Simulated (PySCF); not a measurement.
**What a change does: single-point calculation on AlH3O**

System: AlH3O.
Method of run A: RKS PBE-D4/def2-TZVPP, density fitting (PySCF 2.14.0).

The geometry comes from this level: PBE0-D4/def2-TZVP. Text and figures count atoms from 1; the logs count them from 0 in places.

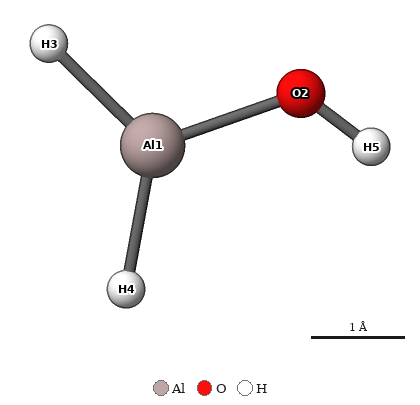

Fig. 1: The input geometry (ball-and-stick view, seen on its broad side; atoms are numbered from 1 in the order of the input). Sticks mark near contacts. Bond lengths as drawn: Al–H 1.58 Å, Al–O 1.70 Å and H–O 0.96 Å.

Input, run A:
```python
import json, numpy as np
from pyscf import gto, scf, dft, mp, cc
EV, BOHR = 27.211386245988, 0.529177210903
mol = gto.M(atom="""
Al 0.575731 -1.223261 -0.759492
O 1.504744 -0.545468 -2.005719
H -0.928126 -1.541726 -1.112943
H 1.239021 -1.496088 0.653838
H 2.425875 -0.311026 -1.905591
""", basis="def2-tzvpp", charge=0, spin=0, max_memory=8670, verbose=0)
def mean_field(mol, dm=None):
    mf = dft.RKS(mol, xc="pbe").density_fit()
    mf.conv_tol = 1e-9; mf.grids.level = 4
    mf.kernel(dm0=dm)
    if not mf.converged: mf = mf.newton().run(mf.mo_coeff, mf.mo_occ)
    assert mf.converged
    return mf
def d4(mol):
    from pyscf.dispersion.dftd4 import DFTD4Dispersion
    real = gto.M(atom=[(mol.atom_pure_symbol(i), mol.atom_coord(i)) for i in range(5)], unit='B', charge=mol.charge, spin=None, basis='def2-svp', verbose=0)
    r = DFTD4Dispersion(real, xc="pbe", atm=True).get_dispersion(grad=True); return r["energy"], r["gradient"]
def energy_and_gradient(mol, dm=None):
    mf = mean_field(mol, dm); e, g = d4(mol)
    return mf, (mf.e_tot + e) * EV, (mf.nuc_grad_method().kernel()[:5] + g) * EV / BOHR
out = {}
mf = mean_field(mol); e = d4(mol)[0]
out.update(energy=(mf.e_tot + e) * EV, converged=True, dispersion=e * EV)
out['s2'] = mf.spin_square()[0]; out['nelec'] = mol.nelec
print(f"Total energy {out['energy']:.6f} eV, <S^2> {out['s2']:.4f}")
json.dump(out, open("out.json", "w"), default=float)
```

Launched with:
```bash
OMP_NUM_THREADS=4 python run.py
```

Hardware: 4 threads of Arm Neoverse V2, 23 GiB of memory available, shared host.

Output (run A):
```
Total energy -8688.940004 eV, <S^2> 0.0000
```

For run B the input was changed thus:
```diff
-    mf = dft.RKS(mol, xc="pbe").density_fit()
+    mf = dft.RKS(mol, xc="pbe0").density_fit()
-    r = DFTD4Dispersion(real, xc="pbe", atm=True).get_dispersion(grad=True); return r["energy"], r["gradient"]
+    r = DFTD4Dispersion(real, xc="pbe0", atm=True).get_dispersion(grad=True); return r["energy"], r["gradient"]
```

What does this change do to the results?

The total energies belong to different models, so their difference says nothing on which is more stable or more accurate. The functional changes from PBE to PBE0.

Output (run B):
```
Total energy -8689.608889 eV, <S^2> 0.0000
```

The two runs side by side:

| quantity | run A | run B |
| --- | --- | --- |
| outcome | converged | converged |
| total energy (hartree) | −319.312656 | −319.337237 |
| basis functions | 115 | 115 |
| wall time (shared host) | 3 s | 2.6 s |
